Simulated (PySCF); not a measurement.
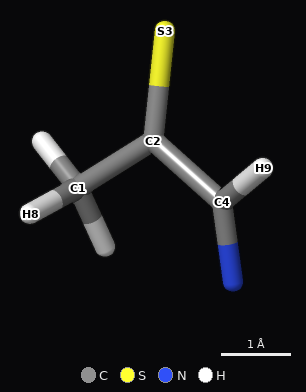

C3H4NS (multiplicity 2), before the relaxation. A stick model, seen at a tilt.

The start comes from GFN2-xTB.

Level of theory: PBE0-D3(BJ)/def2-SVP geometry optimisation, gas phase in PySCF 2.14.0, density-fitted response routines.

```xyz
9

C    -1.1392    0.0033    0.0704
C     0.2125    0.4168   -0.3690
S     0.4968    1.5932   -1.4409
C     1.3436   -0.3637    0.2306
N     1.1989   -1.4837    0.7023
H    -1.9083    0.3938   -0.5908
H    -1.1815   -1.0850    0.1298
H    -1.3159    0.3797    1.0801
H     2.3067    0.1514    0.1622
```

### Where does the relaxation end?

The atom that moves furthest after the best rigid fit is N5 (0.45 Å). Largest moves by element: N 0.45 Å, H 0.31 Å, C 0.06 Å, S 0.02 Å. Among the contacts that change: C4–N5 1.224 → 1.252 Å, C4–H9 1.094 → 1.107 Å, C1–C2 1.480 → 1.492 Å, C1–H6 1.087 → 1.096 Å. Bond angles that change, for instance: N5–C4–H9 124.0° → 120.8°, C2–C4–H9 113.2° → 116.1°. Among other motions, groups turn about C2–C4 by about 20°. Over 11 geometry steps the energy falls by 1.86 kcal/mol. The run took of the order of 90 core-seconds on a shared host.

Final geometry:

```xyz
9

C    -1.1544   -0.0213    0.0422
C     0.2096    0.4117   -0.3797
S     0.5109    1.5948   -1.4521
C     1.3541   -0.3128    0.2499
N     1.2048   -1.2380    1.0803
H    -1.9272    0.5569   -0.4767
H    -1.2864   -1.0966   -0.1623
H    -1.2639    0.0986    1.1328
H     2.3659    0.0128   -0.0597
```

After the run, drawn alike:

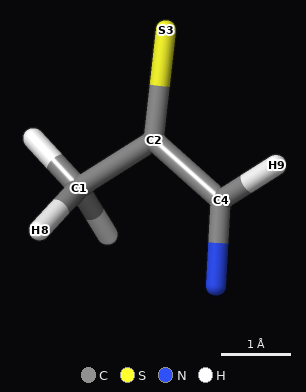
